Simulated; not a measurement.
# Ca on Pd(111): the work function

The potential energy of an electron, averaged over planes parallel to the surface, for a clean slab of Pd(111) and one with Ca on its upper face (PBE). Zero is each slab's Fermi level.

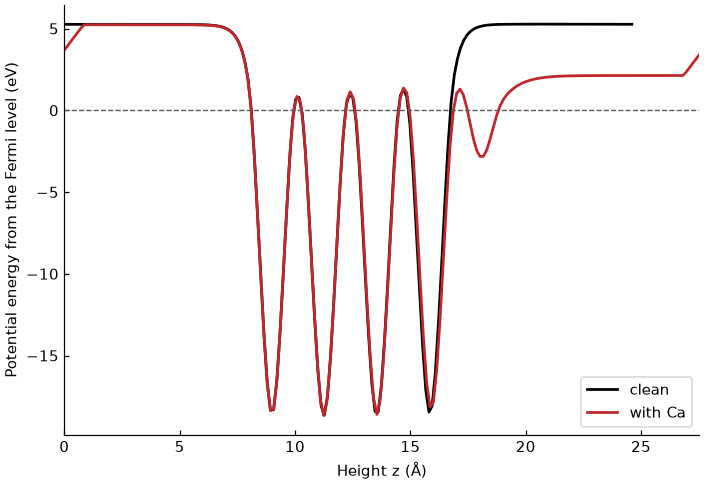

There is one Ca atom to 26.2 Å² of surface. Ca lowers the work function of the covered face from 5.27 to 2.13 eV; the bare lower face of the same slab stays at 5.23 eV. A drop means that the layer carries a dipole with its positive end outwards, of 0.45 e Å for each adsorbate. The slopes at the cell's edges are the counter-step of the dipole correction.

Unless a measurement is named, the values are calculated.

What the underlying runs cost (PBE, cutoff 420 eV), all on 4 threads of Arm Neoverse V1, shared host:

| run | formula | atoms | k-mesh | wall time |
| --- | --- | --- | --- | --- |
| relaxation of atoms | Pd | 4 | 12×12×1 | 11 s |
| relaxation of atoms and DOS | CaPd16 | 17 | 6×6×1 | 3.8 min |
